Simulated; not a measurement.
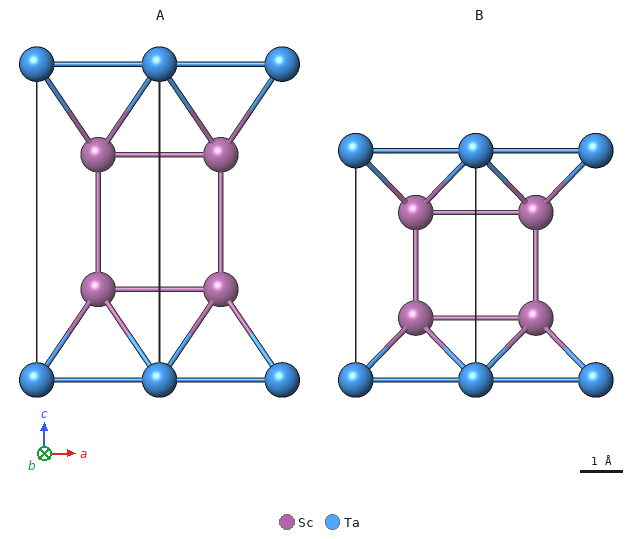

Two geometries of crystalline Sc2Ta (a generated structure, set up in P4/mmm) (coarse preliminary run), drawn at one scale. One is the start of a relaxation, the other its converged end. Style: ball-and-stick. Shown: the cell of the calculation, repeated 2 × 1 × 1 with one cell outlined, along the b axis.

Computed with an electronic-structure code, DFT PBE, scalar-relativistic, plane waves, PAW. Settings: plane-wave cutoff 420 eV; k-point mesh 6 × 6 × 4; occupations gaussian; smearing width 0.1 eV; no spin polarisation; cell and atoms relaxed; force threshold 0.04 eV/Å; at most 70 steps.

Which of the two is the end point?

Structure A is the relaxed one. Over 11 accepted moves (13 points after the start) the energy falls by 4.139 eV per cell of the calculation. The largest force component goes from 3.3 to 0.00094 eV/Å. Pressure: 59.43 GPa at the start and −0.04 GPa at the end. At 2 points the geometry stayed and the basis and grid were re-selected for the new cell (energy shift of 0.118 eV per cell of the calculation at most each time). The largest moves relative to the cell, 0.13 Å, are those of Sc atoms. Ta stays in place. The drawn cell changes as follows: a = b 2.919 → 2.984 Å (+2.2 %), c 5.577 → 7.680 Å (+37.7 %); the volume changes by +43.9 %. Among the contacts that change: Sc–Sc 3.012 → 4.405 Å, Sc–Sc 2.565 → 3.275 Å, Sc–Ta 2.555 → 3.050 Å, Sc–Sc 2.919 → 2.984 Å. The space group stays P4/mmm (No. 123).

Run time: the PBE cell relaxation behind this (3 atoms in its input) took 38 s of wall time on one thread of Intel Xeon at 2.7 GHz, with a peak memory of 0.4 GiB. Launch command: `dft run input.yaml --threads 1 --pin off --max-ram 2560MiB --backend cpu --events-out ev --progress --plain --runs-dir out`. The host was shared, and the program was a development build.
